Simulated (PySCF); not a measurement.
**NMR shielding calculation of C3H2ClF**

System: C3H2ClF, SMILES FC1=C(Cl)C1.
Method: GIAO PBE0/pcSseg-1 NMR shielding, non-relativistic, gas phase (PySCF 2.14.0).

The geometry comes from this level: GFN2-xTB. It belongs to a series of runs on one base structure; here: constitutional isomer. Figures and captions count atoms from 1; the log counts them from 0 in places.

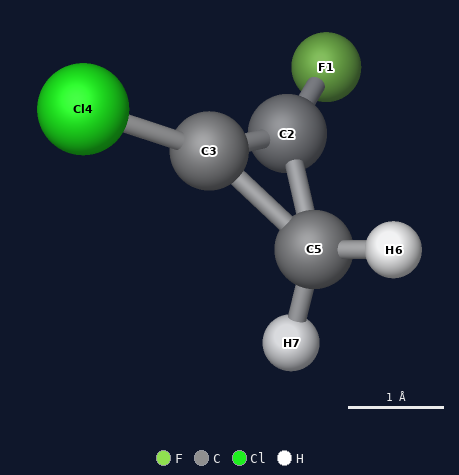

**Figure 1.** The structure as given in the input (ball-and-stick view, seen at a tilt; atoms are numbered from 1 in the order of the input). Bond lengths as drawn: C–C 1.30 to 1.52 Å, C–Cl 1.68 Å, C–F 1.32 Å and C–H 1.08 Å.

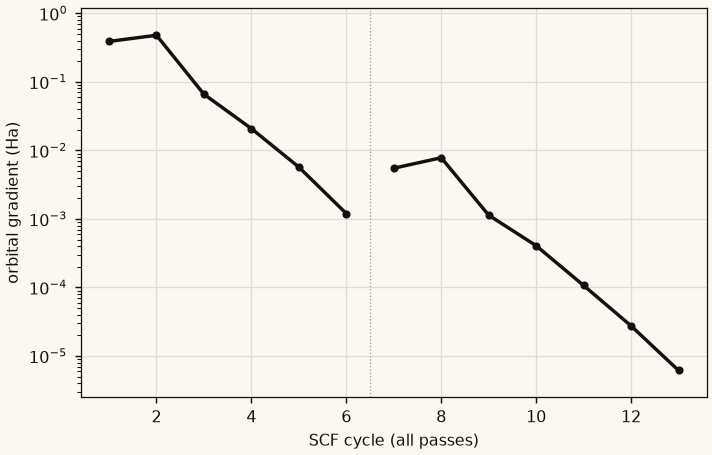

**Figure 2.** Convergence of the self-consistent field: orbital gradient against the SCF cycle. The dotted line marks the change from a coarse to the final integration grid. The first 6 cycles use a coarse grid, the final grid takes over at cycle 7, and the field converges after 13 cycles in all.

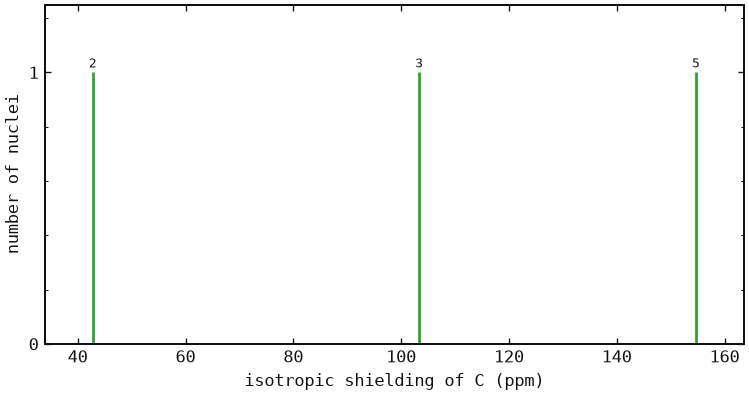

**Figure 3.** Isotropic shieldings of the carbon nuclei in this fixed geometry, labelled by atom number; shielding grows to the right, so chemical shift grows to the left. The least shielded is C2 (42.8 ppm), the most shielded C5 (154.7 ppm).

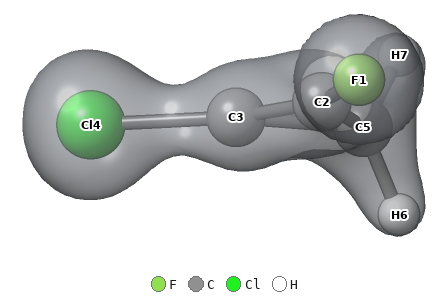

**Figure 4.** Isosurface of the total electron density at 1 e/Å³ (grey), seen from the side. At this value the surface is in one piece. On the grid the lowest density along these lines, outside the cores, is 2.2 e/Å³ (C–C, 1.30 Å), 1.9 e/Å³ (C–F, 1.32 Å), 1.5 e/Å³ (C–Cl, 1.68 Å) and 1.9 e/Å³ (C–H, 1.08 Å).

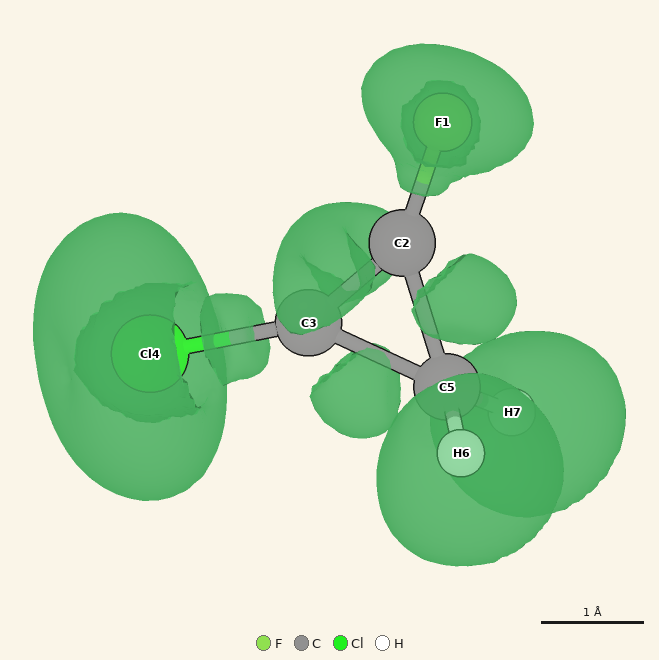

**Figure 5.** Isosurface of the ELF at 0.75 (green), seen at a tilt. Only the valence region is drawn (cores and ρ < 0.01 e/Å³ removed). Along the contacts the grid gives the following. C–C (1.30 Å): the ELF peaks at about 0.80 between the atoms; a multiple bond by its length, whose ELF region spreads away from the axis. C–F (1.32 Å): the ELF peaks at about 0.85 between the atoms (a polar covalent bond).

The input that produced these results follows, with the program's output.

**Input file**
```
{"job": {"kind": "nmr", "xc": "PBE0", "basis": "pcSseg-1"}, "charge": 0, "multiplicity": 1}
F     -0.475126     2.125067    -0.202688
C     -0.104341     0.867357    -0.083555
C      0.824160    -0.031526     0.007388
Cl     2.431149    -0.503363     0.064934
C     -0.612461    -0.537022     0.039552
H     -1.020635    -1.040336    -0.829698
H     -1.039414    -0.875274     0.976990
```

The first line tells a small driver script what to run in PySCF; the rest is the geometry in Å.

Launch command:
```bash
OMP_NUM_THREADS=1 python <driver script> task.json out
```

**Log**
```
coarse grid: 7208 points
cycle   1  E = -674.9592775275  dE =  9.241e-01  |g| = 3.888e-01  |ddm| = 2.593e+00
cycle   2  E = -674.9480181365  dE =  1.126e-02  |g| = 4.782e-01  |ddm| = 6.380e-01
cycle   3  E = -674.9858471123  dE = -3.783e-02  |g| = 6.600e-02  |ddm| = 3.989e-01
cycle   4  E = -674.9865349463  dE = -6.878e-04  |g| = 2.079e-02  |ddm| = 5.945e-02
cycle   5  E = -674.9866259204  dE = -9.097e-05  |g| = 5.703e-03  |ddm| = 2.150e-02
cycle   6  E = -674.9866336008  dE = -7.680e-06  |g| = 1.198e-03  |ddm| = 7.117e-03
final grid: 67720 points
cycle   7  E = -675.0221579767  dE = -2.229e-05  |g| = 5.491e-03  |ddm| = 2.545e-02
cycle   8  E = -675.0221517425  dE =  6.234e-06  |g| = 7.814e-03  |ddm| = 1.067e-02
cycle   9  E = -675.0221640297  dE = -1.229e-05  |g| = 1.134e-03  |ddm| = 6.477e-03
cycle  10  E = -675.0221642166  dE = -1.869e-07  |g| = 4.067e-04  |ddm| = 1.171e-03
cycle  11  E = -675.0221642536  dE = -3.707e-08  |g| = 1.070e-04  |ddm| = 4.544e-04
cycle  12  E = -675.0221642561  dE = -2.458e-09  |g| = 2.752e-05  |ddm| = 9.449e-05
cycle  13  E = -675.0221642562  dE = -1.476e-10  |g| = 6.160e-06  |ddm| = 2.745e-05
converged SCF energy = -675.0221642562

GIAO shielding tensors (ppm)
atom      isotropic    diamagn.    paramagn.     s11        s22        s33       span
  0 F      316.532     471.323    -154.791    176.853    290.391    482.351    305.497
  1 C       42.793     251.130    -208.337    -83.827     69.568    142.637    226.464
  2 C      103.347     255.905    -152.559     14.297    127.935    167.808    153.511
  3 Cl     802.293    1145.991    -343.698    544.047    861.190   1001.641    457.594
  4 C      154.697     247.336     -92.639    122.360    149.876    191.855     69.495
  5 H       29.332      29.020       0.312     24.635     27.242     36.119     11.484
  6 H       29.330      29.023       0.307     24.638     27.239     36.114     11.476
```

**Results in brief**

| quantity | value |
| --- | --- |
| outcome | converged |
| total energy | −675.022164 hartree |
| HOMO | −7.25 eV |
| LUMO | 0.29 eV |
| dipole moment | 0.89 D |
| isotropic shielding, F | 316.5 ppm |
| isotropic shielding, C | 42.8 to 154.7 ppm |
| isotropic shielding, Cl | 802.3 ppm |
| isotropic shielding, H | 29.3 ppm |
| hardware | 1 CPU thread, shared host |
| wall time | 14 s |
| peak memory | 0.44 GiB |

Hardware used: one thread of Arm Neoverse N1. The machine was shared with other jobs.
